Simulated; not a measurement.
CH$_{3}$BO$_{2}$S

Input file:

```
crystal:
  periodic: [false, false, false]
  atoms:
    - {symbol: O, position_ang: [0.135113, 1.557207, 0.692605]}
    - {symbol: C, position_ang: [0.447485, 0.411315, 0.510087]}
    - {symbol: O, position_ang: [1.500553, -0.104889, 1.175559]}
    - {symbol: B, position_ang: [-0.326636, -0.570187, -0.499866]}
    - {symbol: S, position_ang: [-1.695075, 0.077283, -1.371890]}
    - {symbol: H, position_ang: [-1.586180, 1.304873, -0.812447]}
    - {symbol: H, position_ang: [1.617143, -1.026369, 0.918399]}
    - {symbol: H, position_ang: [-0.000204, -1.706333, -0.668247]}
basis:
  gaussian: {orbitals: def2-TZVPP}
hamiltonian: {xc: pbe0, dispersion: d4}
output: {orbitals: {seedname: orbitals}}
```

Command:

```sh
dft run in.yaml --threads 2 --pin off --events-out ev --progress --plain --max-ram 4352MiB
```

Geometry: PBE0-D4/def2-TZVP.

Level of theory: RKS PBE0-D4/def2-TZVPP.

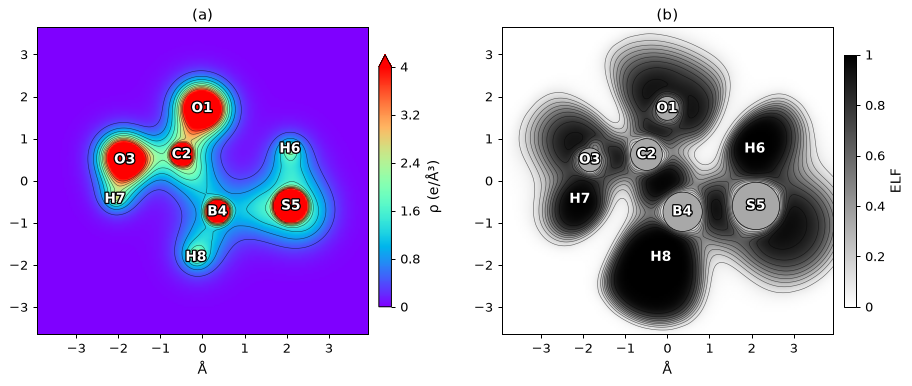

Figure 1. (a) total electron density; (b) electron localisation function on the molecular plane. Grey discs cover the atomic cores in the ELF map.

> What does the map show?

The plane passes through O, C, B, S and H nuclei. C–O (1.20 Å): ρ at the midpoint is about 3.5 e/Å³; the ELF peaks at about 0.85 between the atoms (a short, multiple covalent bond). C–B (1.61 Å): ρ at the midpoint is about 1.4 e/Å³; the ELF peaks at about 1 between the atoms; a covalent bond. B–S (1.75 Å): ρ is about 1.3 e/Å³ halfway; the ELF peaks at about 0.95 between the atoms: a covalent bond. O–H (0.96 Å): the density is about 3.9 e/Å³ at the midpoint; the ELF climbs to about 1 towards the hydrogen, as it does in any bond to H (a covalent bond by its length). C–O (1.35 Å): ρ is about 2.4 e/Å³ halfway, with its minimum of 2 e/Å³ about 0.5 Å from C; the ELF peaks at about 0.90 between the atoms (a polar covalent bond). The ELF also peaks beside S5, O3 and O1, away from the bonds: lone-pair regions.

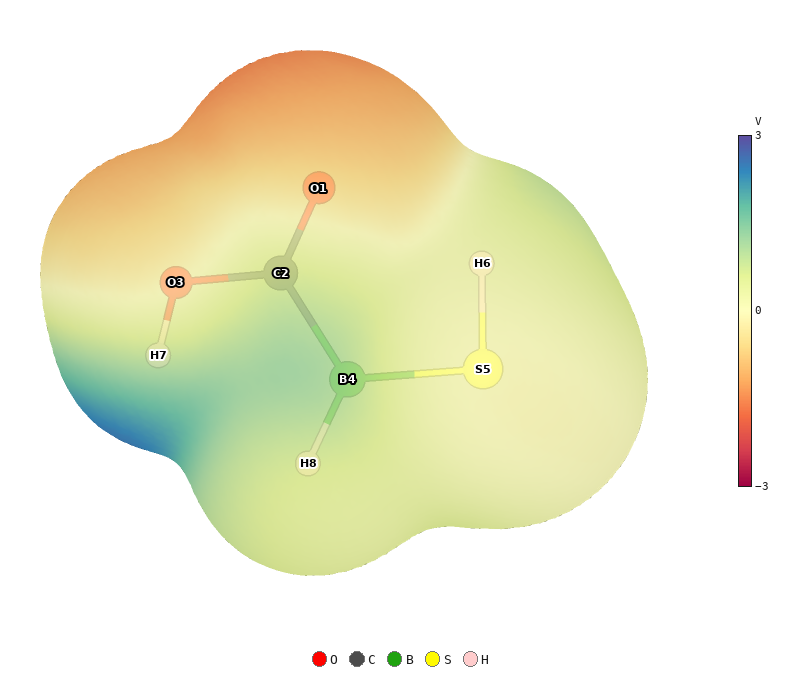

Figure 2. The molecular electrostatic potential painted on the density surface at 0.001 e/bohr³, seen across its widest extent; the colour scale runs from red (negative) to blue (positive).

> Describe the electrostatic potential map.

The most negative region (about −1.5 V) lies over O1, the most positive (about +2.4 V) over H7. O1 is a likely acceptor of a hydrogen bond.

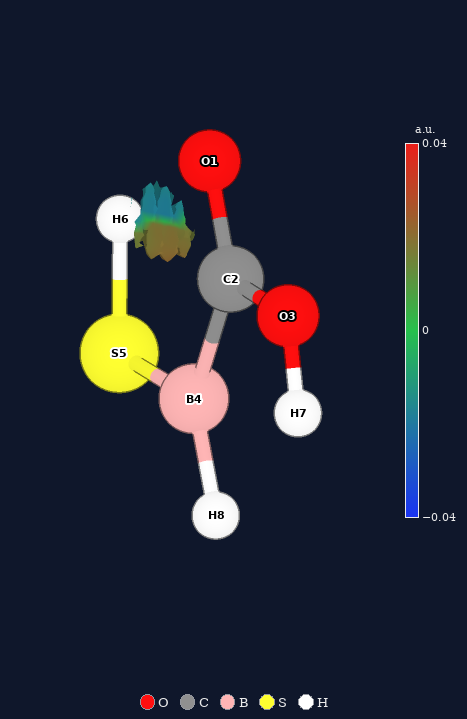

Figure 3. Non-covalent interaction (NCI) plot: the surface where the reduced density gradient is 0.4, for densities under 0.05 a.u., coloured by sign(λ₂)ρ; seen at an oblique angle.

> What holds or crowds the atoms apart from the covalent bonds?

Between H6 and S5 on one side and O1 and C2 on the other: a weak contact, attractive (blue-green) on one side and crowded (olive to red) on the other.

Timing: the PBE0-D4/def2-TZVPP single point behind this (8 atoms in its input) needed 3.6 s on 2 threads of Arm Neoverse V1. The host was shared, so the time is rough. The program was a development build.
